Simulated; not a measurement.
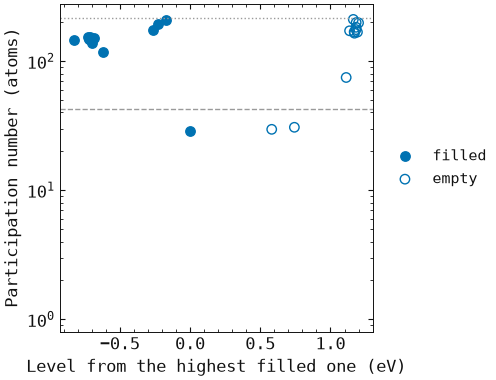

Levels near the gap of a 214-atom cell against the number of atoms over which each spreads (dotted: all atoms; dashed: a fifth of them). Host Si with a vacancy of Si and a vacancy of Si.

System: Si214 (defect cell), 214 atoms in the cell.

Method: DFT, HSE06, PAW, plane waves, one k point, Γ, 420 eV cutoff, Fermi-Dirac smearing of 0.01 eV.

Which of these levels are localised (under the dashed line)?

3 of the 24 levels shown spread over less than a fifth of the cell: 0.00 eV (filled, over about 29 atoms, mostly Si), 0.58 eV (empty, over about 30 atoms, mostly Si) and 0.74 eV (empty, over about 31 atoms, mostly Si).

How far apart are the highest filled and the lowest empty level?

The lowest empty level lies 0.58 eV above the highest filled one.

One k point in a finite cell, so levels carry errors of tenths of an eV.

Cost: the HSE06 single point behind this (214 atoms in its input) needed 5.6 min of wall time on one NVIDIA GB300 GPU, with 8 threads of Arm Neoverse V2. The host was shared with other jobs. The program was a development build.
